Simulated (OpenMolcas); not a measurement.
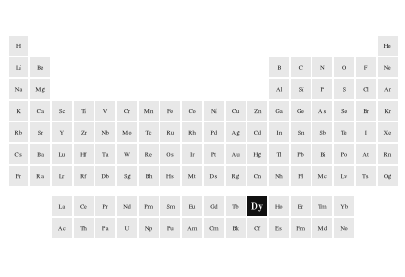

The place of dysprosium in the periodic table.

Multiconfigurational calculation: Dy²⁺ complex (part 1 of 2)

- system: Dy²⁺ with 6 ligands (F; octahedron, 2.339 Å), embedded in CsCaF3 by model potentials and point charges, whose field is part of the energies.
- method: state-averaged RASSCF, active space 10 electrons in the shells 4f 5d; RAS3 5d with at most 1 electron, basis ANO-RCC-VDZP on the metal and ANO-RCC-VDZP on the ligands, DKH2 scalar Hamiltonian, spin-orbit coupling by RASSI with atomic mean-field integrals (OpenMolcas)

### The input
```
&GATEWAY
Basis set
Dy.ANO-RCC-VDZP.
Dy1 0.0 0.0 0.0 Angstrom
End of basis
Basis set
F.ANO-RCC-VDZP.
L1 2.339000 0.000000 0.000000 Angstrom
L2 0.000000 2.339000 0.000000 Angstrom
L3 0.000000 0.000000 2.339000 Angstrom
End of basis
Basis set
Ca.EMB-AIMP.Lopez-Moraza.10s7p.1s1p.ECP.CsCaF3.
PseudoCharge
* 3 symmetry-unique lattice sites within 7.6 angstrom
End of basis
Basis set
Cs.EMB-AIMP.Lopez-Moraza.0s.0s.ECP.CsCaF3.
PseudoCharge
* 16 symmetry-unique lattice sites within 7.6 angstrom
End of basis
Basis set
Ca.EMB-AIMP.Lopez-Moraza.0s.0s.ECP.CsCaF3.
PseudoCharge
* 6 symmetry-unique lattice sites within 7.6 angstrom
End of basis
Basis set
F.EMB-AIMP.Lopez-Moraza.0s.0s.ECP.CsCaF3.
PseudoCharge
* 27 symmetry-unique lattice sites within 7.6 angstrom
End of basis
Symmetry
XYZ
AngMom=0.0 0.0 0.0
AMFI
RICD
XField
1537 Angstrom 0
* Evjen-weighted lattice charges
&SEWARD
&RASSCF
FileOrb=start.orb
Symmetry=1
Spin=5
nActEl=10 0 1
Inactive=30 27
Ras2=0 7
Ras3=5 0
CIRoot=35 35 1
SDav=35
CIMx=300
Iter=150 100
PrWF=0.3
OrbListing=Nothing
MaxOrb=1
LevShft=1.0
>>> COPY $Project.JobIph JOB001
&RASSCF
FileOrb=start.orb
Symmetry=2
Spin=7
nActEl=10 0 1
Inactive=30 27
Ras2=0 7
Ras3=5 0
CIRoot=105 105 1
SDav=105
CIMx=300
Iter=150 100
PrWF=0.3
OrbListing=Nothing
MaxOrb=0
LevShft=1.0
>>> COPY $Project.JobIph JOB002
&RASSCF
FileOrb=start.orb
Symmetry=2
Spin=5
nActEl=10 0 1
Inactive=30 27
Ras2=0 7
Ras3=5 0
CIRoot=87 87 1
SDav=1225
CIMx=300
Iter=150 100
PrWF=0.3
OrbListing=Nothing
MaxOrb=0
CIOnly
LevShft=1.0
>>> COPY $Project.JobIph JOB003
&RASSI
NrOfJobIphs=3 13 61 54
1 2 3 4 5 6 7 8 9 10 11 12 13
1 2 3 4 5 6 7 8 9 10 11 12 13 14 15 16 17 18 19 20 21 22 23 24 25 26 27
28 29 30 31 32 33 34 35 36 37 38 39 40 41 42 43 44 45 46 47 48 49 50 51
52 53 54 55 56 57 58 59 60 61
1 2 3 4 5 6 7 8 9 10 11 12 13 14 15 16 17 18 19 20 21 22 23 24 25 26 27
28 29 30 31 32 33 34 35 36 37 38 39 40 41 42 43 44 45 46 47 48 49 50 51
52 53 54
IphNames
JOB001
JOB002
JOB003
EJob
SpinOrbit
DIPRint=1.0
SOCoupling=1000.0
Subsets=2
Property=9
'ANGMOM' 1 'ANGMOM' 2 'ANGMOM' 3 'MLTPL  1' 1 'MLTPL  1' 2 'MLTPL  1' 3
'AMFI' 1 'AMFI' 2 'AMFI' 3
SOProperty=3
'ANGMOM' 1 'ANGMOM' 2 'ANGMOM' 3
```

The file start.orb holds starting orbitals from an earlier step. A driver script formed the levels outside the program, from RASSI's spin-orbit matrix and the active-space energies, averaged over the components of each term or state.

Hardware: 1 thread of Intel Xeon (Granite Rapids), 192 GiB of memory available, shared host.

Command:
```bash
OMP_NUM_THREADS=1 MOLCAS_MEM=3686 MOLCAS_PROJECT=a pymolcas a.inp > a.log  # once for each step of the input, in one work folder
```

### Log (extracts)
```
--- SEWARD ---
Basis set label: DY.ANO-RCC...7S6P4D2F1G.

      Electronic valence basis set:
      ------------------
      Associated Effective Charge  66.000000 au
      Associated Actual Charge     66.000000 au
      Nuclear Model: Point charge

      Shell  nPrim  nBasis  Cartesian Spherical Contaminant
         s      25       7        X
         p      22       6        X
         d      15       4                 X
         f      11       2                 X
         g       4       1                 X
                  Relativistic Douglas-Kroll-Hess integrals:
                    - DKH order of Hamiltonian: 2
                    - DKH order of Properties : 0
                  Atomic mean-field integrals
--- RASSCF ---
Wave function specifications:
      -----------------------------

      Number of closed shell electrons         114
      Number of electrons in active shells      10
      Max number of holes in RAS1 space          0
      Max nr of electrons in RAS3 space          1
      Number of inactive orbitals               57
      Number of active orbitals                 12
      Number of secondary orbitals             107
      Spin quantum number                      2.0
      State symmetry                             1
Orbital specifications:
      -----------------------

      Symmetry species                           1   2
                                                ag  au
      Frozen orbitals                            0   0
      Inactive orbitals                         30  27
      Active orbitals                            5   7
      RAS1 orbitals                              0   0
      RAS2 orbitals                              0   7
      RAS3 orbitals                              5   0
      Secondary orbitals                        55  52
      Deleted orbitals                           0   0
      Number of basis functions                 90  86
      Number of CSFs                            35
      Number of root(s) required                35
      Iter CI   SX   CI       RASSCF       Energy    max ROT     max BLB   max BLB  Level Ln srch  Step   QN
          iter iter root      energy       change     param      element    value   shift minimum  type update
 Nr of preliminary CI iterations:   1
 ###############################################################################
 ###############################################################################
 ###                                                                         ###
 ###                                                                         ###
 ###    WARNING: Problems in orbital optimization.                           ###
 ###                                                                         ###
 ###                                                                         ###
 ###############################################################################
 ###############################################################################
  Warning: In symmetry  1, orbital p=  31 has diagonal density matrix element D(p,p) close to zero. D(p,p)=  0.000000E+00
  Warning: In symmetry  1, orbital p=  32 has diagonal density matrix element D(p,p) close to zero. D(p,p)=  0.000000E+00
        ...
  Warning: In symmetry  1, orbital p=  33 has diagonal density matrix element D(p,p) close to zero. D(p,p)=  0.000000E+00
  Warning: In symmetry  1, orbital p=  34 has diagonal density matrix element D(p,p) close to zero. D(p,p)=  0.000000E+00
  Warning: In symmetry  1, orbital p=  35 has diagonal density matrix element D(p,p) close to zero. D(p,p)=  0.000000E+00
       15   1    4    0  -745.54810924   -7.33E-09   5.28E-06   27  78 2 -1.57E-05   1.00   1.27    QN   YES
      Convergence after 15 iterations
       16   1    4    0  -745.54810925   -1.77E-09   5.28E-06   19  31 1  3.99E-06   1.00   1.27    QN   YES
      Natural orbitals and occupation numbers for root  1
      sym 1:   0.000000   0.000000   0.000000   0.000000   0.000000
      sym 2:   1.152035   1.000000   1.847965   1.152035   1.847965   1.847965   1.152035
      Natural orbitals and occupation numbers for root  2
      sym 1:   0.000000   0.000000   0.000000   0.000000   0.000000
      sym 2:   1.412925   1.282002   1.712546   1.021664   1.497662   1.496815   1.576386
      Natural orbitals and occupation numbers for root  3
      sym 1:   0.000000   0.000000   0.000000   0.000000   0.000000
      sym 2:   1.271198   1.024219   1.480087   1.585825   1.409029   1.720247   1.509394
::    RASSCF root number  1 Total energy: -12745.62384237
::    RASSCF root number  2 Total energy: -12745.62341862
::    RASSCF root number  3 Total energy: -12745.62341862
::    RASSCF root number  4 Total energy: -12745.62341862
::    RASSCF root number  5 Total energy: -12745.62311019
::    RASSCF root number  6 Total energy: -12745.62311019
::    RASSCF root number  7 Total energy: -12745.62216540
::    RASSCF root number  8 Total energy: -12745.62216540
::    RASSCF root number  9 Total energy: -12745.62216540
::    RASSCF root number 10 Total energy: -12745.62203883
::    RASSCF root number 11 Total energy: -12745.62199200
::    RASSCF root number 12 Total energy: -12745.62199200
::    RASSCF root number 13 Total energy: -12745.62199200
::    RASSCF root number 14 Total energy: -12745.54867363
::    RASSCF root number 15 Total energy: -12745.54867363
::    RASSCF root number 16 Total energy: -12745.54867363
::    RASSCF root number 17 Total energy: -12745.54814736
::    RASSCF root number 18 Total energy: -12745.54785856
::    RASSCF root number 19 Total energy: -12745.54785856
::    RASSCF root number 20 Total energy: -12745.54785856
::    RASSCF root number 21 Total energy: -12745.54735785
::    RASSCF root number 22 Total energy: -12745.50698558
::    RASSCF root number 23 Total energy: -12745.50698558
::    RASSCF root number 24 Total energy: -12745.50698558
::    RASSCF root number 25 Total energy: -12745.50562556
::    RASSCF root number 26 Total energy: -12745.50562556
::    RASSCF root number 27 Total energy: -12745.50460515
::    RASSCF root number 28 Total energy: -12745.50460515
::    RASSCF root number 29 Total energy: -12745.50460515
::    RASSCF root number 30 Total energy: -12745.50320095
--- RASSCF ---
Wave function specifications:
      -----------------------------

      Number of closed shell electrons         114
      Number of electrons in active shells      10
      Max number of holes in RAS1 space          0
      Max nr of electrons in RAS3 space          1
      Number of inactive orbitals               57
      Number of active orbitals                 12
      Number of secondary orbitals             107
      Spin quantum number                      3.0
      State symmetry                             2
Orbital specifications:
      -----------------------

      Symmetry species                           1   2
                                                ag  au
      Frozen orbitals                            0   0
      Inactive orbitals                         30  27
      Active orbitals                            5   7
      RAS1 orbitals                              0   0
      RAS2 orbitals                              0   7
      RAS3 orbitals                              5   0
      Secondary orbitals                        55  52
      Deleted orbitals                           0   0
      Number of basis functions                 90  86
      Number of CSFs                           105
      Number of root(s) required               105
      Iter CI   SX   CI       RASSCF       Energy    max ROT     max BLB   max BLB  Level Ln srch  Step   QN
          iter iter root      energy       change     param      element    value   shift minimum  type update
 Nr of preliminary CI iterations:   1
      Total energies have been shifted. Add               -12000.00 au
        1   1   11    0  -745.43839415    0.00E+00  -6.07E-02   34  41 2  3.06E-01*  0.95   0.00    SX    NO
        2   1   11    0  -745.54466563   -1.06E-01*  4.77E-02   11  47 2 -1.56E-01*  0.91   0.00    SX    NO
        3   1   11    0  -745.57148891   -2.68E-02*  2.32E-02   34  41 2  1.07E-01*  0.86   0.00    SX    NO
        4   1   10    0  -745.58141075   -9.92E-03*  1.67E-02   34  41 2 -6.85E-02*  0.88   0.00    SX    NO
        5   1   10    0  -745.58551397   -4.10E-03*  5.96E-03   34  41 2  4.79E-02*  0.86   0.60    QN   YES
        6   1    9    0  -745.58883555   -3.32E-03* -3.23E-03   16  44 2  2.34E-03*  0.87   1.05    QN   YES
        7   1    8    0  -745.58888399   -4.84E-05* -2.19E-03   22  45 1  1.20E-03*  0.87   1.68    LS   YES
        8   1    8    0  -745.58889335   -9.36E-06* -1.22E-03   34  41 2 -1.70E-03*  0.87   0.99    QN   YES
        9   1    8    0  -745.58890047   -7.11E-06* -4.37E-04   34  41 2 -4.26E-04*  0.87   1.39    QN   YES
       10   1    7    0  -745.58890137   -9.00E-07* -6.95E-05   22  45 1  1.60E-04*  0.87   1.15    QN   YES
       11   1    6    0  -745.58890144   -7.40E-08* -1.04E-04   22  45 1  7.00E-05   0.87   2.50    LS   YES
       12   1    7    0  -745.58890142    1.80E-08* -4.39E-05   22  45 1 -6.42E-05   0.87   0.40    LS   YES
       13   1    6    0  -745.58890145   -2.89E-08* -5.51E-05   34  41 2  5.44E-05   0.87   1.44    QN   YES
       14   1    5    0  -745.58890146   -1.29E-08*  2.29E-05   26  32 1  1.38E-05   0.87   1.27    QN   YES
       15   1    5    0  -745.58890147   -2.82E-09  -4.40E-06   25  34 1  6.77E-06   0.87   1.06    QN   YES
      Convergence after 15 iterations
       16   1    5    0  -745.58890147    7.62E-10  -4.40E-06   26  32 1  2.73E-06   0.87   1.06    QN   YES
      Natural orbitals and occupation numbers for root  1
      sym 1:   0.325509   0.265021   0.002232   0.403082   0.004157
      sym 2:   1.603880   1.061038   1.278952   1.493619   1.030762   1.151414   1.380335
      Natural orbitals and occupation numbers for root  2
      sym 1:   0.323161   0.403288   0.004175   0.267157   0.002220
      sym 2:   1.151483   1.060344   1.377777   1.282568   1.493673   1.029465   1.604689
      Natural orbitals and occupation numbers for root  3
      sym 1:   0.353106   0.322907   0.004605   0.317198   0.002183
      sym 2:   1.141066   1.512690   1.637623   1.031779   1.032619   1.323794   1.320428
::    RASSCF root number  1 Total energy: -12745.68374808
::    RASSCF root number  2 Total energy: -12745.68374808
::    RASSCF root number  3 Total energy: -12745.68374808
::    RASSCF root number  4 Total energy: -12745.68248491
::    RASSCF root number  5 Total energy: -12745.68248491
::    RASSCF root number  6 Total energy: -12745.67908849
::    RASSCF root number  7 Total energy: -12745.67908849
::    RASSCF root number  8 Total energy: -12745.67908849
::    RASSCF root number  9 Total energy: -12745.67289001
::    RASSCF root number 10 Total energy: -12745.67289001
::    RASSCF root number 11 Total energy: -12745.67223245
::    RASSCF root number 12 Total energy: -12745.67223245
::    RASSCF root number 13 Total energy: -12745.67223245
::    RASSCF root number 14 Total energy: -12745.67160755
::    RASSCF root number 15 Total energy: -12745.67160755
::    RASSCF root number 16 Total energy: -12745.67160755
::    RASSCF root number 17 Total energy: -12745.67044932
::    RASSCF root number 18 Total energy: -12745.66549231
::    RASSCF root number 19 Total energy: -12745.65836903
::    RASSCF root number 20 Total energy: -12745.65836903
::    RASSCF root number 21 Total energy: -12745.65836903
::    RASSCF root number 22 Total energy: -12745.65650745
::    RASSCF root number 23 Total energy: -12745.65650745
::    RASSCF root number 24 Total energy: -12745.65617876
::    RASSCF root number 25 Total energy: -12745.65617876
::    RASSCF root number 26 Total energy: -12745.65617876
::    RASSCF root number 27 Total energy: -12745.65344303
::    RASSCF root number 28 Total energy: -12745.65326681
::    RASSCF root number 29 Total energy: -12745.65326681
::    RASSCF root number 30 Total energy: -12745.65326681
--- RASSCF ---
Wave function specifications:
      -----------------------------

      Number of closed shell electrons         114
      Number of electrons in active shells      10
      Max number of holes in RAS1 space          0
      Max nr of electrons in RAS3 space          1
      Number of inactive orbitals               57
      Number of active orbitals                 12
      Number of secondary orbitals             107
      Spin quantum number                      2.0
      State symmetry                             2
Orbital specifications:
      -----------------------

      Symmetry species                           1   2
                                                ag  au
      Frozen orbitals                            0   0
      Inactive orbitals                         30  27
      Active orbitals                            5   7
      RAS1 orbitals                              0   0
      RAS2 orbitals                              0   7
      RAS3 orbitals                              5   0
      Secondary orbitals                        55  52
      Deleted orbitals                           0   0
      Number of basis functions                 90  86
      Number of CSFs                          1225
      Number of root(s) required                87
      Iter CI   SX   CI       RASSCF       Energy    max ROT     max BLB   max BLB  Level Ln srch  Step   QN
          iter iter root      energy       change     param      element    value   shift minimum  type update
 Nr of preliminary CI iterations:   1
        1   1    0    0-12745.59127135    0.00E+00   0.00E+00   17  38 2  1.23E-02*  0.00   0.00    SX    NO
      Natural orbitals and occupation numbers for root  1
      sym 1:   0.270126   0.387711   0.003845   0.334136   0.004182
      sym 2:   1.349303   1.486288   1.070665   1.163175   1.238908   1.296301   1.395360
      Natural orbitals and occupation numbers for root  2
      sym 1:   0.391189   0.273605   0.004182   0.327179   0.003845
      sym 2:   1.153208   1.486288   1.398427   1.343455   1.299142   1.243748   1.075732
      Natural orbitals and occupation numbers for root  3
      sym 1:   0.038802   0.476842   0.003666   0.476865   0.003825
      sym 2:   1.495583   1.466463   1.021609   1.010110   1.021627   1.488695   1.495913
::    RASSCF root number  1 Total energy: -12745.63677871
::    RASSCF root number  2 Total energy: -12745.63677871
::    RASSCF root number  3 Total energy: -12745.63666486
::    RASSCF root number  4 Total energy: -12745.63666486
::    RASSCF root number  5 Total energy: -12745.63666486
::    RASSCF root number  6 Total energy: -12745.63653463
::    RASSCF root number  7 Total energy: -12745.63107631
::    RASSCF root number  8 Total energy: -12745.63107631
::    RASSCF root number  9 Total energy: -12745.63107631
::    RASSCF root number 10 Total energy: -12745.63068374
::    RASSCF root number 11 Total energy: -12745.63068374
::    RASSCF root number 12 Total energy: -12745.63068374
::    RASSCF root number 13 Total energy: -12745.63009556
::    RASSCF root number 14 Total energy: -12745.62924170
::    RASSCF root number 15 Total energy: -12745.62924170
::    RASSCF root number 16 Total energy: -12745.62924170
::    RASSCF root number 17 Total energy: -12745.62902577
::    RASSCF root number 18 Total energy: -12745.62902577
::    RASSCF root number 19 Total energy: -12745.62742132
::    RASSCF root number 20 Total energy: -12745.62742132
::    RASSCF root number 21 Total energy: -12745.62742132
::    RASSCF root number 22 Total energy: -12745.62608045
::    RASSCF root number 23 Total energy: -12745.62608045
::    RASSCF root number 24 Total energy: -12745.62608045
::    RASSCF root number 25 Total energy: -12745.62584875
::    RASSCF root number 26 Total energy: -12745.62584875
::    RASSCF root number 27 Total energy: -12745.61541495
::    RASSCF root number 28 Total energy: -12745.61541495
::    RASSCF root number 29 Total energy: -12745.61541495
::    RASSCF root number 30 Total energy: -12745.61478126
```

(Continued in part 2.) Outcome of the run: converged.

The OpenMolcas run behind this (15 atoms in its input) took 96 s (wall time) on one thread of Intel Xeon 6975P-C (Granite Rapids). The machine was shared with other jobs, which can slow a run.
